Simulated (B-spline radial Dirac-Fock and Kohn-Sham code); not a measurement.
Neutral roentgenium. Computed with a B-spline radial atomic code: Dirac partial waves in the static Dirac–Fock field, no polarisation or annihilation.

What should this plot look like? Integrated elastic and transport cross sections for positrons against energy.

The elastic and first transport cross sections are 13.0 and 2.06 bohr² at 440 eV, 6.05 and 0.363 bohr² at 3.45 keV and 1.38 and 0.0104 bohr² at 65.2 keV. Their ratio rises overall from 6.3 to 130 as the scattering turns forward.

The result:

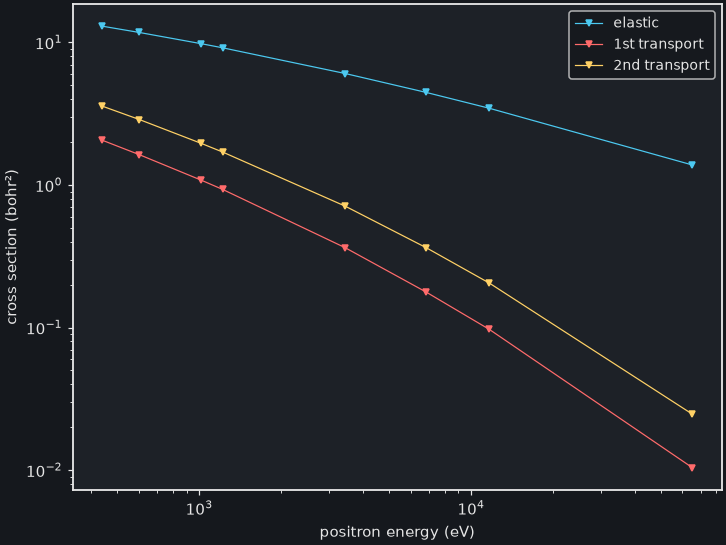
